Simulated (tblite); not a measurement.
# BSi2H5S3O: geometry relaxation (part 1 of 2)

The run: geometry relaxation of BSi2H5S3O. Method and program: GFN2-xTB geometry optimisation, gas phase (tblite 0.8.0).

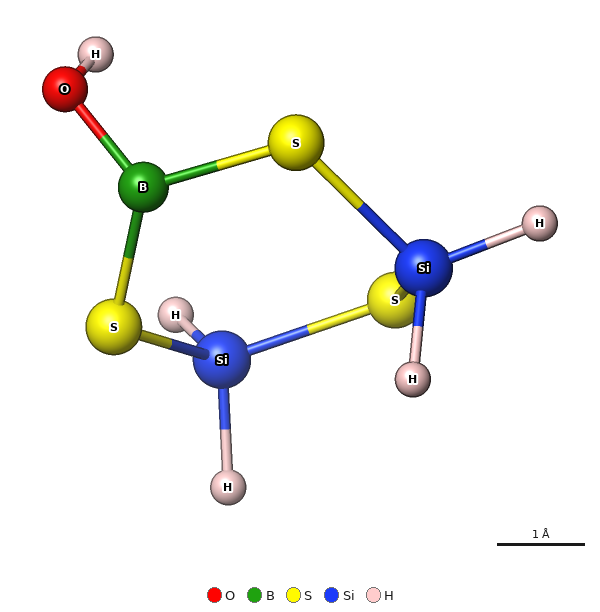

Figure 1. The structure as given in the input (ball-and-stick view, seen at a tilt).

Input file:
```
{"job": {"kind": "relax", "xc": "GFN2-xTB", "basis": "xTB"}, "charge": 0, "multiplicity": 1}
O     -0.807965     2.975406    -0.084518
B     -0.215224     1.793186     0.553637
S      1.545618     1.399420    -0.030201
Si     1.982365    -0.705185     0.051421
S      0.401699    -1.700602    -0.994337
Si    -1.499299    -1.238421    -0.125878
S     -1.366330     0.456673     1.151760
H     -0.944210     2.697657    -1.026853
H      2.025755    -1.224842     1.433759
H      3.280623    -0.965765    -0.552431
H     -2.541825    -1.131641    -1.143909
H     -1.853759    -2.375718     0.749153
```

The first line tells a small driver script what to run in tblite; the rest is the geometry in Å.

Machine: 1 CPU thread, shared host.

Command:
```bash
OMP_NUM_THREADS=1 python <driver script> task.json out
```

The program's output:
```
step      E/eV     max force
  0    -576.71878    2.927
  1    -576.98214    1.842
  2    -577.13820    2.665
  3    -577.21961    1.299
  4    -577.32294    0.702
  5    -577.40343    1.049
  6    -577.45375    1.015
  7    -577.51070    0.776
  8    -577.54483    0.825
  9    -577.59007    0.990
 10    -577.65319    1.182
 11    -577.70881    0.914
 12    -577.75315    1.389
 13    -577.81107    1.619
 14    -577.86096    0.717
 15    -577.88422    0.480
 16    -577.90756    0.974
 17    -577.93087    0.608
 18    -577.95264    0.409
 19    -577.96222    0.282
 20    -577.96678    0.261
 21    -577.97075    0.186
 22    -577.97377    0.152
 23    -577.97648    0.124
 24    -577.97917    0.172
 25    -577.98191    0.161
 26    -577.98413    0.149
 27    -577.98598    0.125
 28    -577.98751    0.150
 29    -577.98882    0.123
 30    -577.98973    0.062
 31    -577.99023    0.074
 32    -577.99062    0.077
 33    -577.99117    0.076
 34    -577.99195    0.086
 35    -577.99291    0.091
 36    -577.99383    0.133
 37    -577.99472    0.155
 38    -577.99591    0.154
 39    -577.99761    0.147
 40    -577.99966    0.144
 41    -578.00166    0.132
 42    -578.00341    0.108
 43    -578.00499    0.104
 44    -578.00678    0.106
 45    -578.00893    0.113
 46    -578.01132    0.126
 47    -578.01393    0.121
 48    -578.01675    0.159
 49    -578.01922    0.157
 50    -578.02055    0.262
 51    -578.02121    0.141
 52    -578.02285    0.101
 53    -578.02389    0.070
 54    -578.02509    0.064
 55    -578.02571    0.067
 56    -578.02634    0.123
 57    -578.02683    0.104
 58    -578.02753    0.057
 59    -578.02792    0.037
 60    -578.02815    0.038
 61    -578.02838    0.047
 62    -578.02871    0.051
 63    -578.02912    0.060
 64    -578.02949    0.054
 65    -578.02973    0.037
 66    -578.02985    0.028
 67    -578.02992    0.022
 68    -578.03000    0.026
 69    -578.03012    0.027
 70    -578.03025    0.035
 71    -578.03040    0.032
 72    -578.03050    0.020
 73    -578.03055    0.019
 74    -578.03059    0.021
 75    -578.03065    0.028
 76    -578.03076    0.035
 77    -578.03097    0.039
 78    -578.03129    0.035
 79    -578.03156    0.030
 80    -578.03170    0.026
 81    -578.03180    0.028
 82    -578.03188    0.027
 83    -578.03198    0.026
 84    -578.03209    0.033
 85    -578.03218    0.025
 86    -578.03227    0.030
 87    -578.03237    0.033
 88    -578.03247    0.032
 89    -578.03252    0.020
 90    -578.03255    0.010
 91    -578.03256    0.009
 92    -578.03257    0.010
 93    -578.03259    0.015
 94    -578.03262    0.017
 95    -578.03267    0.025
 96    -578.03273    0.032
 97    -578.03280    0.031
 98    -578.03288    0.028
 99    -578.03295    0.026
100    -578.03301    0.021
101    -578.03306    0.020
102    -578.03312    0.022
103    -578.03319    0.038
104    -578.03331    0.050
105    -578.03346    0.045
106    -578.03355    0.031
107    -578.03359    0.027
108    -578.03364    0.015
109    -578.03366    0.009
110    -578.03367    0.005
```

Trajectory as extended XYZ (Å, eV, eV/Å), 29 frames, from step=0 to step=110:
```
12
Properties=species:S:1:pos:R:3:forces:R:3 step=0 energy=-576.71878
O    -0.8080    2.9754   -0.0845    0.9670  -2.7560   0.1930
B    -0.2152    1.7932    0.5536   -0.4050   0.6260  -2.4920
S     1.5456    1.3994   -0.0302   -0.7850   0.6520   0.5550
Si    1.9824   -0.7052    0.0514    0.1170  -0.3210   0.8260
S     0.4017   -1.7006   -0.9943    0.0870  -0.3450  -0.5570
Si   -1.4993   -1.2384   -0.1259   -0.1920  -0.7440   0.1930
S    -1.3663    0.4567    1.1518    0.0680   0.8960   0.6620
H    -0.9442    2.6977   -1.0269    0.1330   0.8490   1.2340
H     2.0258   -1.2248    1.4338   -0.1410   0.2460  -0.2700
H     3.2806   -0.9658   -0.5524   -0.3460   0.2060  -0.1980
H    -2.5418   -1.1316   -1.1439    0.2990   0.2330  -0.0430
H    -1.8538   -2.3757    0.7492    0.1980   0.4580  -0.1030
12
Properties=species:S:1:pos:R:3:forces:R:3 step=4 energy=-577.32294
O    -0.7765    2.8633   -0.0652    0.1540  -0.5220   0.3900
B    -0.2090    1.7190    0.4017   -0.4400  -0.1540  -0.3930
S     1.5142    1.4238    0.0135    0.4500  -0.2380   0.0440
Si    1.9691   -0.7090    0.0863   -0.2130  -0.0550  -0.0540
S     0.4135   -1.7211   -1.0320    0.0220   0.0770   0.0310
Si   -1.4959   -1.2494   -0.1034    0.1500   0.1990   0.1340
S    -1.3646    0.4926    1.1921    0.0220  -0.3220  -0.0200
H    -0.9470    2.7792   -0.9940   -0.1030   0.5740  -0.3900
H     2.0102   -1.2121    1.4431   -0.1280   0.0540   0.1880
H     3.2440   -0.9418   -0.5728   -0.2650   0.2010  -0.1170
H    -2.5097   -1.1073   -1.1489    0.2800   0.1720   0.0140
H    -1.8410   -2.3570    0.7612    0.0710   0.0150   0.1730
12
Properties=species:S:1:pos:R:3:forces:R:3 step=8 energy=-577.54483
O    -0.7840    2.7331   -0.0818   -0.6110   0.1670  -0.5280
B    -0.2391    1.5814    0.2581    0.4230   0.0120   0.4680
S     1.5643    1.3901    0.0551   -0.2830  -0.0940  -0.0940
Si    1.9249   -0.7262    0.1079    0.1100  -0.1310   0.1240
S     0.4163   -1.7199   -1.0500   -0.1650   0.0140   0.0780
Si   -1.4634   -1.2364   -0.0681    0.0170  -0.3420  -0.1340
S    -1.3533    0.4522    1.2214    0.1960  -0.0920   0.0520
H    -0.9525    2.9720   -0.9887    0.2360   0.4010   0.0880
H     1.9694   -1.1916    1.4849   -0.1010  -0.0090  -0.0100
H     3.1639   -0.8850   -0.6138    0.0020  -0.0140  -0.0900
H    -2.4244   -1.0519   -1.1482    0.1220   0.0880  -0.0110
H    -1.8146   -2.3377    0.8049    0.0540  -0.0010   0.0570
12
Properties=species:S:1:pos:R:3:forces:R:3 step=12 energy=-577.75315
O    -0.9512    2.5898   -0.2244   -0.1070   0.2580  -0.6750
B    -0.2325    1.5984    0.2715   -0.4030   0.0080  -0.3030
S     1.5567    1.3314    0.0421   -0.1920   0.5120  -0.0620
Si    1.9156   -0.7822    0.1450   -0.0980   0.2700  -0.2060
S     0.3910   -1.7183   -1.0420    0.5210  -0.4040  -0.3150
Si   -1.4406   -1.3035   -0.0651   -0.1860   0.4990   0.2290
S    -1.2717    0.3710    1.2494    0.2350   0.3380   0.1100
H    -0.8622    3.2386   -0.9585    0.4600  -0.7740   1.0570
H     1.9030   -1.1844    1.5282    0.0160  -0.1780   0.1680
H     3.1001   -0.8455   -0.6746    0.0890  -0.1740   0.0450
H    -2.3210   -0.9785   -1.1574   -0.2300  -0.0450  -0.1780
H    -1.7797   -2.3367    0.8675   -0.1060  -0.3100   0.1310
12
Properties=species:S:1:pos:R:3:forces:R:3 step=16 energy=-577.90756
O    -1.0184    2.5440   -0.2703   -0.0740   0.7330  -0.6370
B    -0.2805    1.5902    0.2334    0.3510  -0.3750   0.1010
S     1.5352    1.3813    0.0272   -0.3020   0.0770  -0.0720
Si    1.9003   -0.7571    0.1370    0.0570   0.2210  -0.0070
S     0.4237   -1.7609   -1.0561   -0.1770  -0.0270   0.1970
Si   -1.4414   -1.2747   -0.0465    0.0370  -0.1880  -0.1100
S    -1.2313    0.3902    1.2759   -0.0290  -0.0350   0.0920
H    -0.7646    3.2557   -0.8861    0.0970  -0.5570   0.5620
H     1.8931   -1.1979    1.5329    0.0000   0.0580  -0.2520
H     3.0988   -0.8599   -0.6734   -0.0430  -0.0470   0.1610
H    -2.3261   -0.9745   -1.1707    0.0420  -0.0650   0.1880
H    -1.7812   -2.3562    0.8781    0.0420   0.2050  -0.2230
12
Properties=species:S:1:pos:R:3:forces:R:3 step=20 energy=-577.96678
O    -1.0533    2.5370   -0.2965    0.2390  -0.0900   0.0510
B    -0.3099    1.5733    0.2238   -0.0820  -0.0240   0.0680
S     1.4984    1.4194   -0.0042   -0.0860  -0.0450  -0.0930
Si    1.8922   -0.7065    0.1227   -0.0290   0.0310  -0.0540
S     0.4178   -1.7838   -1.0230    0.0790   0.0270   0.0110
Si   -1.4304   -1.2710   -0.0522   -0.0180   0.0200   0.0240
S    -1.2190    0.3852    1.2951   -0.0700  -0.1180  -0.0450
H    -0.6672    3.2301   -0.8317    0.0510   0.0720  -0.0400
H     1.8928   -1.1945    1.4911   -0.0230   0.0990   0.0100
H     3.1034   -0.8780   -0.6423    0.0460   0.0590   0.0020
H    -2.3355   -0.9885   -1.1495   -0.0500   0.0440   0.0010
H    -1.7818   -2.3424    0.8482   -0.0580  -0.0740   0.0660
12
Properties=species:S:1:pos:R:3:forces:R:3 step=24 energy=-577.97917
O    -1.0256    2.5352   -0.2941   -0.0910   0.1470  -0.0020
B    -0.3170    1.5608    0.2406    0.0650  -0.0320  -0.0600
S     1.4815    1.4148   -0.0280    0.0560  -0.0030  -0.0270
Si    1.8923   -0.6953    0.1130    0.0630  -0.0320   0.0160
S     0.4252   -1.7828   -1.0171   -0.0630  -0.0490  -0.0480
Si   -1.4349   -1.2800   -0.0533   -0.0250  -0.1150  -0.0350
S    -1.2352    0.3665    1.2937   -0.0440   0.0550   0.0550
H    -0.6415    3.2331   -0.8304    0.0540  -0.0950   0.0720
H     1.8887   -1.1707    1.4848   -0.0150   0.0830   0.0360
H     3.1136   -0.8674   -0.6358    0.0280   0.0520  -0.0090
H    -2.3467   -0.9827   -1.1438   -0.0040   0.0110   0.0120
H    -1.7929   -2.3512    0.8518   -0.0250  -0.0230  -0.0080
12
Properties=species:S:1:pos:R:3:forces:R:3 step=28 energy=-577.98751
O    -1.0216    2.5485   -0.2792    0.0210  -0.0420   0.0650
B    -0.3246    1.5509    0.2398   -0.0150   0.0300  -0.0250
S     1.4758    1.4147   -0.0587   -0.0530  -0.0390   0.0040
Si    1.9005   -0.6893    0.1029   -0.0410  -0.0480  -0.0180
S     0.4231   -1.7946   -1.0183   -0.0040   0.0080   0.0400
Si   -1.4431   -1.3010   -0.0563    0.0060   0.0630   0.0520
S    -1.2541    0.3614    1.2959    0.0570  -0.0160  -0.1380
H    -0.5922    3.2176   -0.8150    0.0090   0.0270   0.0160
H     1.8828   -1.1313    1.4854   -0.0080   0.0450   0.0280
H     3.1333   -0.8499   -0.6299    0.0020   0.0150  -0.0210
H    -2.3619   -0.9789   -1.1361    0.0320  -0.0250   0.0200
H    -1.8106   -2.3679    0.8510   -0.0080  -0.0190  -0.0250
12
Properties=species:S:1:pos:R:3:forces:R:3 step=32 energy=-577.99062
O    -1.0173    2.5541   -0.2684    0.0150   0.0680  -0.0330
B    -0.3232    1.5476    0.2327    0.0200   0.0030  -0.0030
S     1.4702    1.4053   -0.0671    0.0120  -0.0040  -0.0290
Si    1.8992   -0.6982    0.0998   -0.0020   0.0100   0.0110
S     0.4200   -1.7987   -1.0152    0.0100  -0.0430   0.0100
Si   -1.4452   -1.3046   -0.0512    0.0050  -0.0250  -0.0220
S    -1.2533    0.3592    1.2807    0.0010   0.0160   0.0510
H    -0.5815    3.2197   -0.8054   -0.0280   0.0150   0.0460
H     1.8785   -1.1088    1.4927    0.0030   0.0130   0.0000
H     3.1361   -0.8388   -0.6333   -0.0350  -0.0140   0.0030
H    -2.3591   -0.9802   -1.1319    0.0000  -0.0290  -0.0200
H    -1.8170   -2.3763    0.8483   -0.0010  -0.0100  -0.0130
12
Properties=species:S:1:pos:R:3:forces:R:3 step=36 energy=-577.99383
O    -1.0127    2.5696   -0.2675   -0.0340  -0.0460   0.1200
B    -0.3256    1.5503    0.2218    0.0300   0.0120  -0.0190
S     1.4615    1.3958   -0.0980    0.0080   0.0460  -0.0360
Si    1.8906   -0.7032    0.0996   -0.0020   0.0440   0.0040
S     0.4249   -1.8283   -1.0017   -0.0310  -0.0410   0.0200
Si   -1.4440   -1.3150   -0.0490    0.0170  -0.0030  -0.0180
S    -1.2424    0.3576    1.2783   -0.0460  -0.0310  -0.0270
H    -0.5619    3.2483   -0.7694    0.0120   0.0850  -0.0600
H     1.8713   -1.0737    1.5017    0.0080  -0.0230   0.0270
H     3.1231   -0.8333   -0.6375    0.0260  -0.0460  -0.0100
H    -2.3525   -0.9948   -1.1362    0.0080  -0.0150  -0.0070
H    -1.8249   -2.3931    0.8394    0.0040   0.0200   0.0070
12
Properties=species:S:1:pos:R:3:forces:R:3 step=40 energy=-577.99966
O    -0.9969    2.6101   -0.2246   -0.0070  -0.0170   0.0540
B    -0.3138    1.5626    0.2093   -0.0940  -0.0100   0.0360
S     1.4586    1.3935   -0.1580   -0.0200  -0.0230  -0.0200
Si    1.8803   -0.7019    0.1019    0.0320  -0.0520  -0.0110
S     0.4275   -1.8858   -0.9700    0.1250   0.0550   0.0470
Si   -1.4401   -1.3322   -0.0551   -0.0470  -0.0150   0.0160
S    -1.2459    0.3536    1.2564    0.0490   0.0690  -0.1120
H    -0.5600    3.2991   -0.7293   -0.0120  -0.0060   0.0240
H     1.8694   -1.0286    1.5207    0.0000   0.0060  -0.0890
H     3.1092   -0.8477   -0.6441   -0.0100  -0.0470   0.0370
H    -2.3440   -1.0320   -1.1499   -0.0040   0.0190  -0.0370
H    -1.8369   -2.4105    0.8243   -0.0130   0.0220   0.0550
12
Properties=species:S:1:pos:R:3:forces:R:3 step=44 energy=-578.00678
O    -0.9780    2.6668   -0.1533    0.0070   0.0270  -0.0320
B    -0.3159    1.5757    0.2016    0.0050   0.0330  -0.0970
S     1.4365    1.3830   -0.2502   -0.0340  -0.0660  -0.0020
Si    1.8777   -0.6979    0.0938    0.0260   0.0380  -0.0090
S     0.4515   -1.9488   -0.9159   -0.0580   0.0060  -0.0180
Si   -1.4439   -1.3620   -0.0650    0.0410  -0.0120  -0.0340
S    -1.2518    0.3563    1.2079   -0.0690  -0.0520   0.0610
H    -0.5360    3.3481   -0.6658   -0.0360  -0.0060   0.0830
H     1.8674   -0.9583    1.5212    0.0040  -0.0080   0.0160
H     3.1056   -0.8753   -0.6383    0.0730  -0.0330  -0.0090
H    -2.3426   -1.0765   -1.1705    0.0470   0.0170  -0.0330
H    -1.8630   -2.4310    0.8159   -0.0060   0.0540   0.0750
12
Properties=species:S:1:pos:R:3:forces:R:3 step=48 energy=-578.01675
O    -0.9530    2.7365   -0.0669    0.0230  -0.0070  -0.0540
B    -0.3365    1.5834    0.1476   -0.0580  -0.0650   0.1340
S     1.3836    1.3440   -0.3950    0.0030   0.0800  -0.0910
Si    1.8796   -0.6892    0.0796    0.0070  -0.0930  -0.0200
S     0.4791   -2.0407   -0.8362   -0.0330  -0.0480  -0.0650
Si   -1.4370   -1.4134   -0.0824   -0.0360   0.0650   0.0700
S    -1.2700    0.3463    1.1487   -0.0310   0.0450  -0.0850
H    -0.4990    3.4478   -0.5254   -0.0380  -0.0460   0.0580
H     1.8580   -0.8472    1.5206    0.0230  -0.0160   0.0460
H     3.1124   -0.9229   -0.6317    0.0330   0.0240   0.0130
H    -2.3083   -1.1291   -1.2138    0.0900  -0.0240   0.0030
H    -1.9013   -2.4354    0.8365    0.0170   0.0840  -0.0070
```

Run time: the GFN2-xTB geometry optimisation behind this (12 atoms in its input) needed 8.9 s of wall time on one thread of Intel Xeon Platinum 8259CL. The machine was shared with other jobs, which can slow a run.
